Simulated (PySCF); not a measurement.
**Frequency calculation of TaS₂ (charge −1)**

TaS₂, charge −1, computed with RKS-based PBE0, Ta def2-TZVPD with ECP60, S def2-TZVPD; non-relativistic Hamiltonian with a scalar-relativistic core potential; density fitting (PySCF 2.14.0).

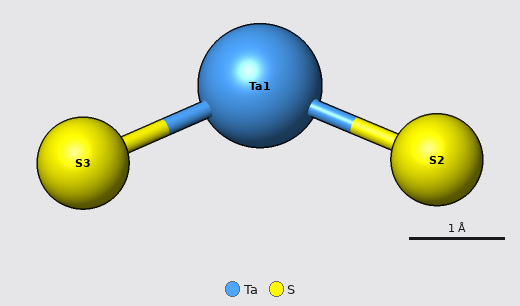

**Figure 1.** The input geometry (ball-and-stick view, seen at an oblique angle; atoms are numbered from 1 in the order of the input). Sticks mark near contacts. Bond lengths as drawn: S–Ta 2.18 Å.

## Results in brief

```csv
quantity,value
outcome,converged
total energy,−853.251819 hartree
HOMO,−0.92 eV
LUMO,1.69 eV
zero-point energy,0.002577 hartree
"wavenumbers, lowest and highest",129 and 510 cm⁻¹
hardware,"4 threads of Intel Xeon @ 2.50GHz (Skylake/Cascade Lake), 12 GiB of memory available, shared host"
wall time,53 s (CPU time 3 min)
peak memory,1.1 GiB
```

## Input
```python
from pyscf import gto, scf, dft
mol = gto.M(atom='''
Ta     0.295777     0.000000     0.000000
S     -0.836983     1.867170     0.000000
S     -0.836983    -1.867170     0.000000''',
    basis={'Ta': 'def2-TZVPD', 'S': 'def2-TZVPD'},
    ecp={'Ta': 'def2-TZVPD'},
    charge=-1, spin=0)
mf = dft.RKS(mol, xc='PBE0')
mf.grids.atom_grid = (75, 302)
aux = {'Ta': 'def2-universal-JKFIT', 'S': 'def2-universal-JKFIT'}
mf = mf.density_fit(auxbasis=aux)
mf.conv_tol = 1e-09
mf.diis_space = 10
mf.max_cycle = 60
mf.verbose = 4
mf.kernel()
```

The script is an equivalent of the set-up of the self-consistent field. The run itself was carried out by a driver, which started from the orbitals of the step before it where there was one and computed the further properties.

Launch command:
```bash
OMP_NUM_THREADS=4 python axn.py task.json out
```

## Output
```
init E= -853.251818766277
  HOMO = -0.0338495615060761  LUMO = 0.062252962110042  gap/eV = 2.61508
cycle= 1 E= -853.251818766268  delta_E= 9.21e-12  |g|= 5.34e-06  |ddm|= 7.01e-06
  HOMO = -0.0338483887672263  LUMO = 0.062254261208606  gap/eV = 2.61509
Extra cycle  E= -853.251818766195  delta_E= 7.23e-11  |g|= 1.66e-05  |ddm|= 2.55e-05
converged SCF energy = -853.251818766195
```

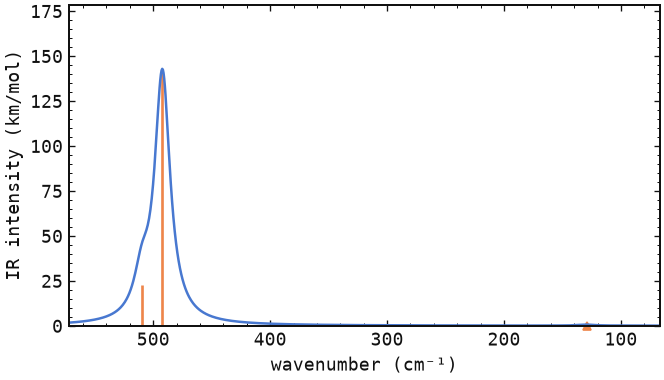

**Figure 2.** Harmonic infrared spectrum, unscaled: sticks (degenerate modes added up, dark ones marked on the axis) with a Lorentzian envelope of 16 cm⁻¹ full width, scaled to the tallest stick. 3 modes from 129 to 510 cm⁻¹, none imaginary. The strongest line is at 492 cm⁻¹ (143 km/mol). All modes, in cm⁻¹ (km/mol): 129 (0.6), 492 (143), 510 (23).

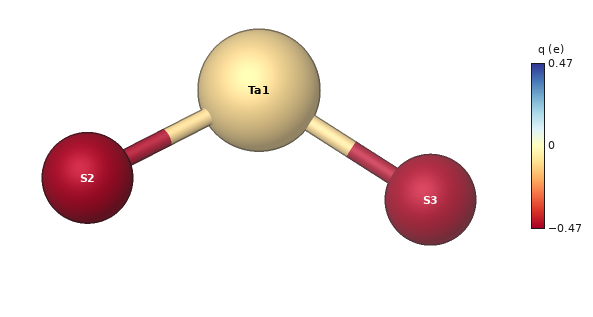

**Figure 3.** Mulliken charges, as the colour of each atom (ball-and-stick view, seen at a tilt; atoms are numbered from 1 in the order of the input). By element: Ta −0.10 and S −0.45 e.
